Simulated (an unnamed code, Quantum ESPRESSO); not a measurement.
# STM maps of antimonene, 1 layer, part 3 of 4

Wanted: constant-height and constant-current maps of antimonene, 1 layer.

Quantum ESPRESSO 7.5; plane-wave DFT, LDA, GBRV ultrasoft pseudopotentials; geometry and cross-check by the unnamed code with PAW datasets.

So far. Step 4 (Potential by pp.x): The vacuum is flat to 0.1 meV/Å, so its level is well defined. Inside the slab the curve depends on the local part of the pseudopotentials; only the vacuum level has a meaning of its own.

## 6. States from -1 to 0 eV

Level of this step: Tersoff-Hamann image from the integrated local DOS; plane-wave DFT, LDA, GBRV ultrasoft pseudopotentials (Quantum ESPRESSO).

plot_num = 10 sums |ψ|² between emin and emax. In the Tersoff-Hamann picture the current is taken as proportional to this sum, best at low bias; filled states show at negative sample bias.

ildos0.in

```
&inputpp
  prefix = 'nscf'
  outdir = './out'
  filplot = 'ildos0.dat'
  plot_num = 10
  emin = -2.2054
  emax = -1.2054
/
```

Started as:

```sh
OMP_NUM_THREADS=1 mpirun -n 2 pp.x -in ildos0.in > ildos0.out
```

Numbers of over 12 decimals in the logs are rounded to 6 here.

The program printed:

```text
[banner, memory and clock lines left out]
Program POST-PROC v.7.5 starts

          URL

     ./out/nscf.save/

     IMPORTANT: XC functional enforced from input :
     Exchange-correlation= PZ
                           (   1   1   0   0   0   0   0)
     Any further DFT definition will be discarded
     Please, verify this is what you really want

     negative rho (up, down):  2.730E-04 0.000E+00

     Calling punch_plot, plot_num =  10
     Writing data to file  ildos0.dat
     Message from routine chdens:
     namelist plot not found or invalid, exiting
```

This step gave:

| Property | Result |
| --- | --- |
| corrugation, -1 to 0 eV, current set at 2.5 Å | 0.4387 Å |
| corrugation, -1 to 0 eV, current set at 3.5 Å | 0.1189 Å |
| decay constant κ of the states from -1 to 0 eV (the density falls as exp(−2κz)) | 1.210 Å⁻¹ |

Window -1 to 0 eV. The planar mean of the window's density by height over the top atom:

| height over the top atom (Å) | planar mean of the window's density (e/Å³) |
| --- | --- |
| 1.50 | 1.5e-4 |
| 1.70 | 7.9e-5 |
| 1.90 | 4.3e-5 |
| 2.10 | 2.4e-5 |
| 2.30 | 1.3e-5 |
| 2.50 | 7.8e-6 |
| 2.70 | 4.6e-6 |
| 2.90 | 2.8e-6 |
| 3.10 | 1.7e-6 |
| 3.30 | 1.0e-6 |
| 3.50 | 6.5e-7 |
| 3.70 | 4.1e-7 |
| 3.90 | 2.6e-7 |
| 4.10 | 1.6e-7 |
| 4.30 | 1.0e-7 |
| 4.50 | 6.2e-8 |
| 4.70 | 3.9e-8 |
| 4.90 | 2.5e-8 |

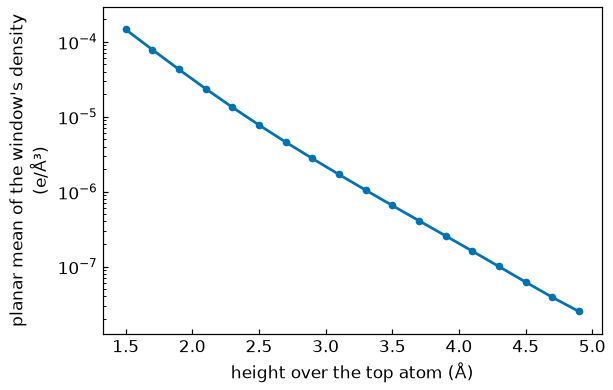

Planar mean of the window's density, plotted against height over the top atom.

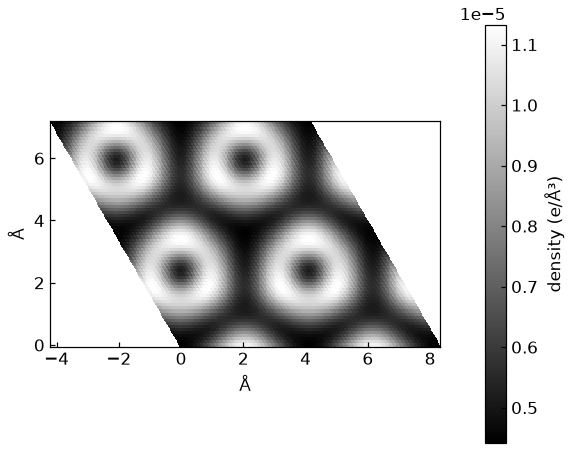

Density over a1 and a2. Window -1 to 0 eV about the Fermi level; constant height, 2.5 Å over the top atom. The cell is repeated, with its origin at the lower left corner.

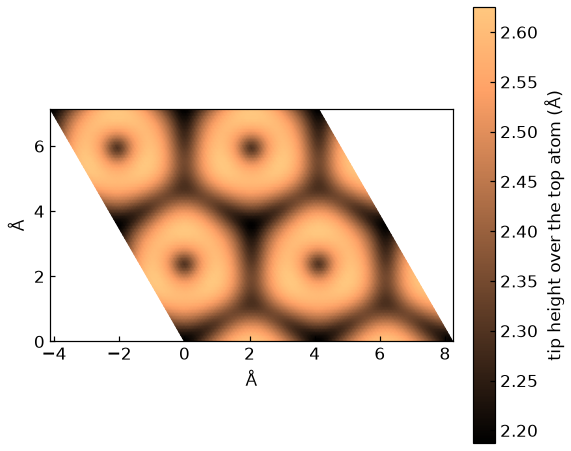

Tip height over the top atom over a1 and a2. Window -1 to 0 eV about the Fermi level; constant current, set by the mean density at 2.5 Å. The cell is repeated, with its origin at the lower left corner.

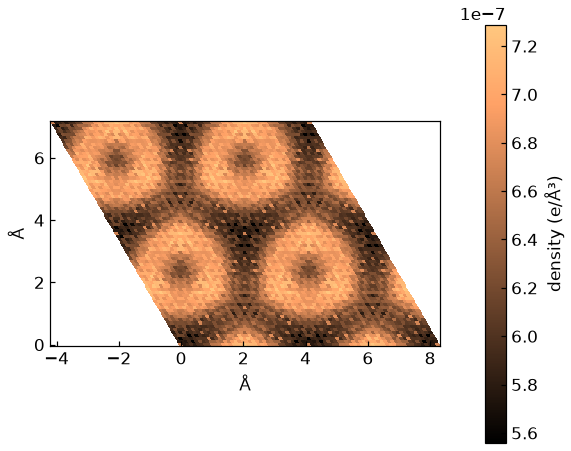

Density over a1 and a2. Window -1 to 0 eV about the Fermi level; constant height, 3.5 Å over the top atom. The cell is repeated, with its origin at the lower left corner.

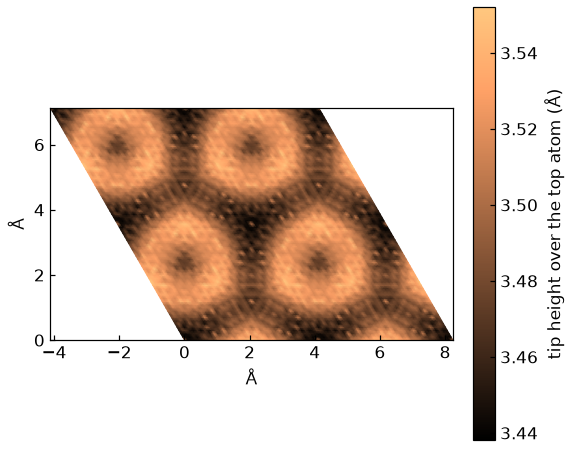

Tip height over the top atom over a1 and a2. Window -1 to 0 eV about the Fermi level; constant current, set by the mean density at 3.5 Å. The cell is repeated, with its origin at the lower left corner.

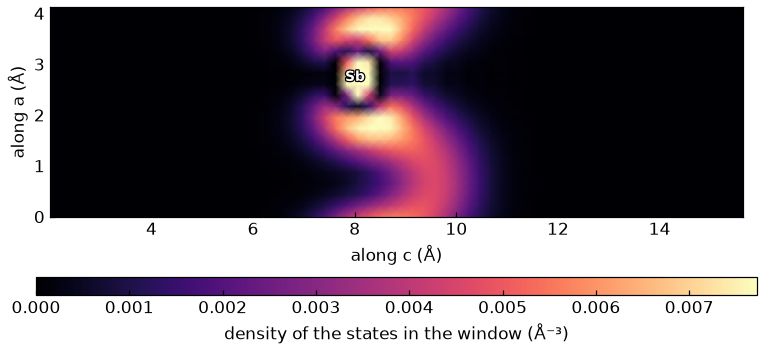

Density of the states in the window in the ca plane at fractional y = 0.333, with atoms of Sb within 0.2 Å of it. The far vacuum is left out of the map.

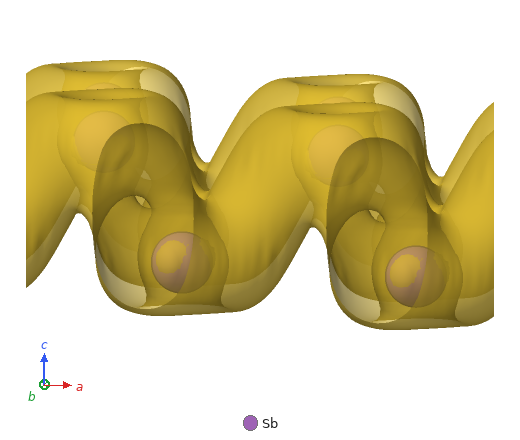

Surface of density of the states in the window = 0.0033 Å⁻³, which holds about 70 % of the integral of its size. 2×2×1 cells are drawn.

## 7. Image for the window 0 to 1 eV

ildos1.in

```
&inputpp
  prefix = 'nscf'
  outdir = './out'
  filplot = 'ildos1.dat'
  plot_num = 10
  emin = -1.2054
  emax = -0.2054
/
```

Started as:

```sh
OMP_NUM_THREADS=1 mpirun -n 2 pp.x -in ildos1.in > ildos1.out
```

Numbers from this step:

```
corrugation, 0 to 1 eV, current set at 2.5 Å                                   : 0.2659 Å
corrugation, 0 to 1 eV, current set at 3.5 Å                                   : 0.1093 Å
decay constant κ of the states from 0 to 1 eV (the density falls as exp(−2κz)) : 1.005 Å⁻¹
```

Window 0 to 1 eV. The planar mean of the window's density by height over the top atom:

| height over the top atom (Å) | planar mean of the window's density (e/Å³) |
| --- | --- |
| 1.50 | 0.00244 |
| 1.70 | 0.00185 |
| 1.90 | 0.00136 |
| 2.10 | 9.8e-4 |
| 2.30 | 6.9e-4 |
| 2.50 | 4.8e-4 |
| 2.70 | 3.3e-4 |
| 2.90 | 2.3e-4 |
| 3.10 | 1.5e-4 |
| 3.30 | 1.0e-4 |
| 3.50 | 6.8e-5 |
| 3.70 | 4.5e-5 |
| 3.90 | 2.9e-5 |
| 4.10 | 1.9e-5 |
| 4.30 | 1.3e-5 |
| 4.50 | 8.2e-6 |
| 4.70 | 5.4e-6 |
| 4.90 | 3.5e-6 |

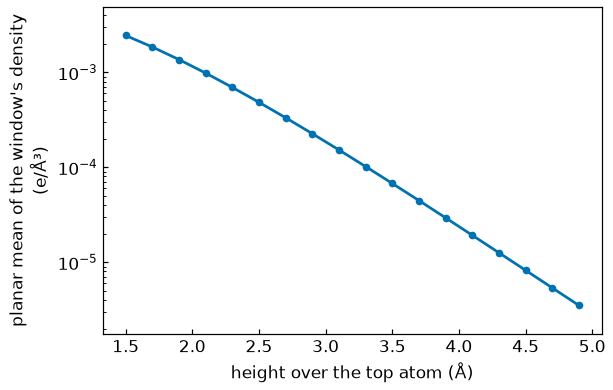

Planar mean of the window's density against height over the top atom.

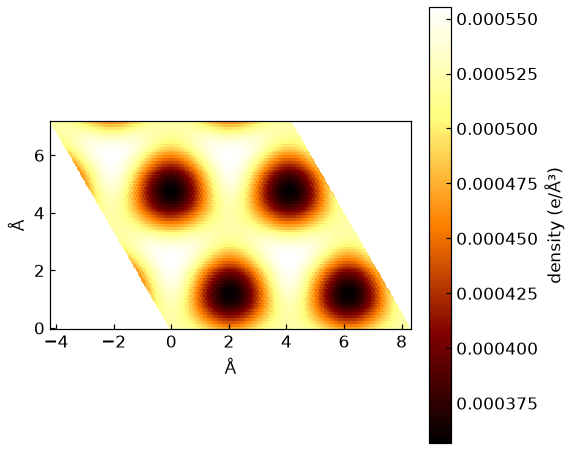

Density over a1 and a2. Window 0 to 1 eV about the Fermi level; constant height, 2.5 Å over the top atom. The cell is repeated, with its origin at the lower left corner.

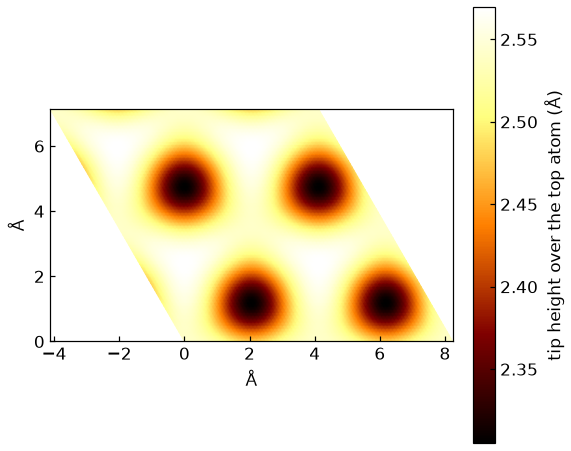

Tip height over the top atom over a1 and a2. Window 0 to 1 eV about the Fermi level; constant current, set by the mean density at 2.5 Å. The cell is repeated, with its origin at the lower left corner.

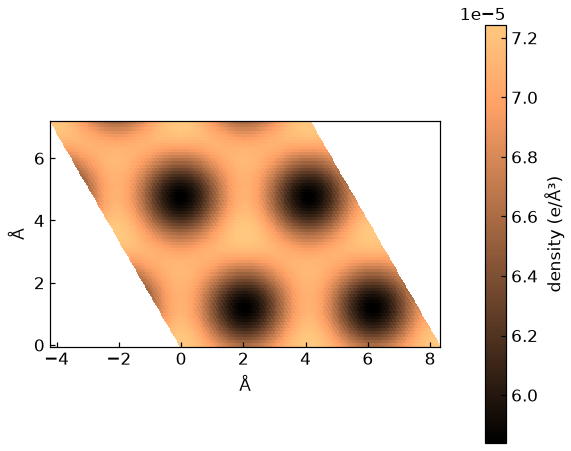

Density over a1 and a2. Window 0 to 1 eV about the Fermi level; constant height, 3.5 Å over the top atom. The cell is repeated, with its origin at the lower left corner.

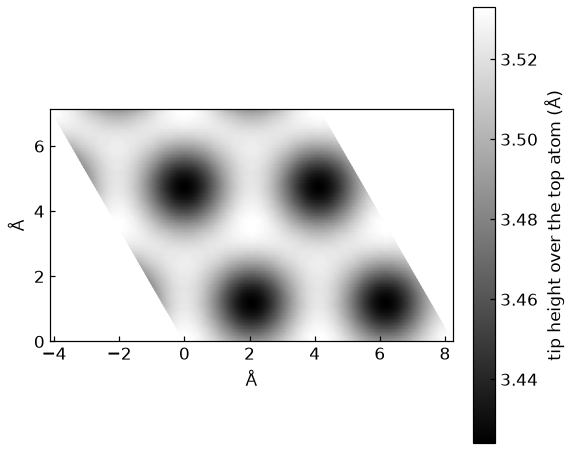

Tip height over the top atom over a1 and a2. Window 0 to 1 eV about the Fermi level; constant current, set by the mean density at 3.5 Å. The cell is repeated, with its origin at the lower left corner.

## 8. Image for the window -0.3 to 0 eV

ildos2.in

```
&inputpp
  prefix = 'nscf'
  outdir = './out'
  filplot = 'ildos2.dat'
  plot_num = 10
  emin = -1.5054
  emax = -1.2054
/
```

Started as:

```sh
OMP_NUM_THREADS=1 mpirun -n 2 pp.x -in ildos2.in > ildos2.out
```

Window -0.3 to 0 eV. The planar mean of the window's density stays at 0 e/Å³ for height over the top atom from 1.5 to 4.9 Å.

The density is 0 e/Å³ all over the map of a1 and a2.

## 9. States from 0 to 2.2 eV

ildos3.in

```
&inputpp
  prefix = 'nscf'
  outdir = './out'
  filplot = 'ildos3.dat'
  plot_num = 10
  emin = -1.2054
  emax = 0.9946
/
```

Started as:

```sh
OMP_NUM_THREADS=1 mpirun -n 2 pp.x -in ildos3.in > ildos3.out
```

Read from the output:

- corrugation, 0 to 2.2 eV, current set at 2.5 Å: 0.2406 Å
- corrugation, 0 to 2.2 eV, current set at 3.5 Å: 0.06723 Å
- decay constant κ of the states from 0 to 2.2 eV (the density falls as exp(−2κz)): 0.9751 Å⁻¹

Window 0 to 2.2 eV. Table of planar mean of the window's density by height over the top atom:

| height over the top atom (Å) | planar mean of the window's density (e/Å³) |
| --- | --- |
| 1.50 | 0.0165 |
| 1.70 | 0.0122 |
| 1.90 | 0.00877 |
| 2.10 | 0.00622 |
| 2.30 | 0.00436 |
| 2.50 | 0.00303 |
| 2.70 | 0.00208 |
| 2.90 | 0.00142 |
| 3.10 | 9.7e-4 |
| 3.30 | 6.5e-4 |
| 3.50 | 4.4e-4 |
| 3.70 | 3.0e-4 |
| 3.90 | 2.0e-4 |
| 4.10 | 1.3e-4 |
| 4.30 | 9.0e-5 |
| 4.50 | 6.0e-5 |
| 4.70 | 4.1e-5 |
| 4.90 | 2.7e-5 |

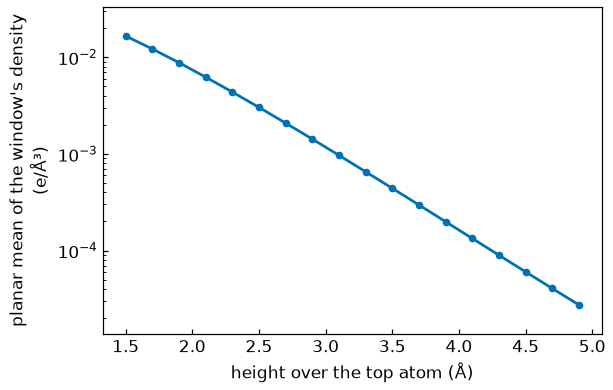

Planar mean of the window's density against height over the top atom.

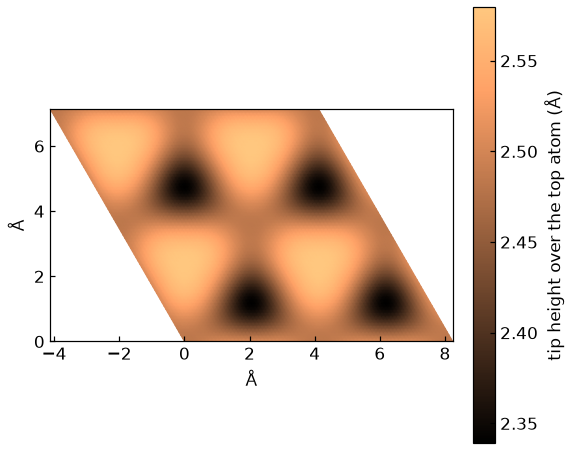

Tip height over the top atom over a1 and a2. Window 0 to 2.2 eV about the Fermi level; constant current, set by the mean density at 2.5 Å. The cell is repeated, with its origin at the lower left corner.

## 10. Cross-check with the unnamed code

As a check, the same structure is run in the unnamed code.

Level of this step: plane-wave DFT, PBE, unnamed-code PAW (unnamed code).

input.yaml

```yaml
crystal:
  lattice:
    - [4.12, 0.0, 0.0]
    - [-2.06, 3.5680246636, 0.0]
    - [0.0, 0.0, 17.65]
  atoms:
    - { symbol: Sb, position: [0.6666666667, 0.3333333333, 0.4536732917] }
    - { symbol: Sb, position: [0.3333333333, 0.6666666667, 0.5463267083] }
kpoints:
  mp_grid: { grid: [18, 18, 1] }
hamiltonian:
  xc: pbe
scf:
  occupations: { method: fermi_dirac, width: 0.05 }
  convergence: { dr2_threshold: 1.0e-08 }
output:
  band_densities:
    - { e_range: [-1.0, 0.0] }
    - { e_range: [0.0, 1.0] }
    - { e_range: [-0.3, 0.0] }
    - { e_range: [0.0, 2.2] }
  write_potential: true
  write_density: true
  volumetric_format: npy
```

Started as:

```sh
dft run input.yaml --threads 2 --pin off --max-ram 4096MiB --backend cpu --events-out ev --progress --plain --runs-dir out
```

The program printed:

```text
[...]
Crystal: 2 atoms, lattice volume = 259.460 Å³
Basis set: ecut = 420 eV, 5027 PW (Γ)
Bands: 19, of which v1, the nominal top of the filled ones, is band 15 counted from 1 (14 counted from 0)
Symmetry: 12 space group operations
[...]
k-points: 37 of 324
[...]
SCF iter   1: F=—  HF=-12968.822281 eV  |F-HF|=—  |Δ(HF+E_count)|=         —  Δρ=8.31e-4  dr2=3.08e-3  ethr=1.77e-3  ⟨swp⟩=7.6  Hψ=4168  notcnv=0
[...]
SCF iter   7: F=-12968.823334 eV  HF=-12968.823334 eV  |F-HF|=9.08e-10  |Δ(HF+E_count)|=   1.37e-8  Δρ=4.53e-7  dr2=8.33e-10  ethr=3.33e-11  ⟨swp⟩=4.3  Hψ=2943  notcnv=0
SCF 1 converged in 7 iterations: F = -12968.823334 eV  dr2 = 8.33e-10
[...]
NSCF: frozen V_eff on 18 k-points
WARN: The output density's exchange-correlation potential varies sharply where the density is thin. Do not read a vacuum level from v_tot or v_xc, or from such a field of the output density. On a cell that repeats whose density bears no net charge and no dipole along the vacuum's axis use v_es (v_loc + v_h of the components); under efield.dipole_correction with no amplitude use v_es + v_field, which holds any externa [...]
SCF converged after 7 iterations
Free energy (F): -12968.823334 eV
[...]
Internal energy: -12968.823334 eV  (E = F + TS)
E sigma→0 (E₀):  -12968.823334 eV
Entropy (-TS):   -0.000000 eV (-0.000 meV/atom)
Fermi energy:    -0.909910 eV
[...]
--- Band table (eV; the first three rows and the last of 37) ---
  k-point 0: bands = [... 11 lower, -7.8294, -2.1144, -1.5270, -1.5270, 0.0616, 1.2651, 1.2651, 2.8217]
  k-point 1: bands = [... 11 lower, -7.8277, -2.1002, -1.9050, -1.6056, 0.3734, 1.1843, 1.3423, 2.8664]
  k-point 2: bands = [... 11 lower, -7.8291, -2.6025, -2.0633, -1.8078, 0.5542, 1.3185, 1.5311, 2.9942]
  k-point 36: bands = [... 11 lower, -9.9824, -5.0172, -3.3127, -3.3127, -0.0002, 2.0749, 2.0749, 5.1150]
--- Band densities, each state counted as filled ---
  window                                       electrons  max residual (eV)  cut levels
  e_range: [-1, 0]                              0.160494             2.0e-5           0
  e_range: [0, 1]                               0.500000             4.6e-4           0
  e_range: [-0.3, 0]                            0.000000                  -           0
  e_range: [0, 2.2]                             2.919753             4.6e-4           0
```

Run time: 6.4 s. Hardware: 2 threads; peak memory 0.54 GiB; 12 s of CPU time.

This step gave:

```
free energy                                                                      : -12968.8233 eV
Fermi energy                                                                     : -0.9099 eV
corrugation, -1 to 0 eV, current set at 2.5 Å                                    : 0.4842 Å
corrugation, -1 to 0 eV, current set at 3.5 Å                                    : 0.1028 Å
decay constant κ of the states from -1 to 0 eV (the density falls as exp(−2κz))  : 1.138 Å⁻¹
apparent barrier height (κ/0.512)², -1 to 0 eV                                   : 4.932 eV
corrugation, 0 to 1 eV, current set at 2.5 Å                                     : 0.3524 Å
corrugation, 0 to 1 eV, current set at 3.5 Å                                     : 0.1659 Å
decay constant κ of the states from 0 to 1 eV (the density falls as exp(−2κz))   : 1.013 Å⁻¹
apparent barrier height (κ/0.512)², 0 to 1 eV                                    : 3.909 eV
corrugation, 0 to 2.2 eV, current set at 2.5 Å                                   : 0.2677 Å
corrugation, 0 to 2.2 eV, current set at 3.5 Å                                   : 0.07751 Å
decay constant κ of the states from 0 to 2.2 eV (the density falls as exp(−2κz)) : 0.9414 Å⁻¹
apparent barrier height (κ/0.512)², 0 to 2.2 eV                                  : 3.377 eV
```

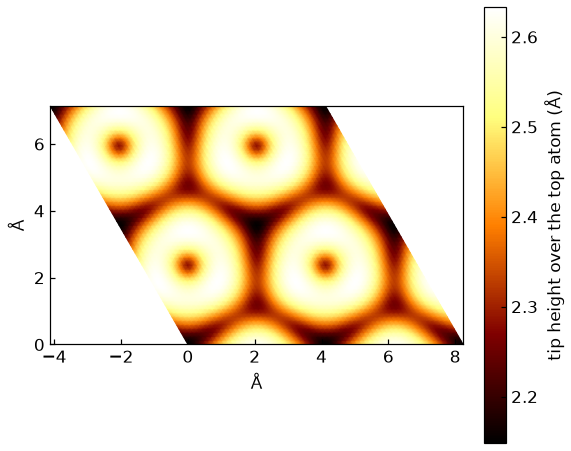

Tip height over the top atom over a1 and a2. Window -1 to 0 eV about the Fermi level; constant current, set by the mean density at 2.5 Å. The cell is repeated, with its origin at the lower left corner.

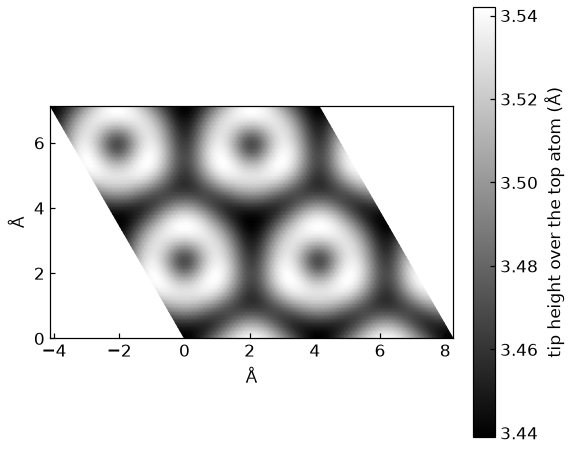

Tip height over the top atom over a1 and a2. Window -1 to 0 eV about the Fermi level; constant current, set by the mean density at 3.5 Å. The cell is repeated, with its origin at the lower left corner.

(Part 3 of 4 ends here.)

[Logs are printed without paths, hosts, clocks, repeated set-up lines and the standing remarks that a program may print on its own settings, such as how far it seeks lower states.]

[Hosts, paths, dates, database ids (printed as entryN), source tags and the programs' standing remarks are cut or masked in the printed files.]

[Maps of the electrostatic potential energy from the unnamed code leave out the sawtooth potential of an applied field or a dipole correction, so their vacuum need not be flat; planar profiles and work functions include it.]
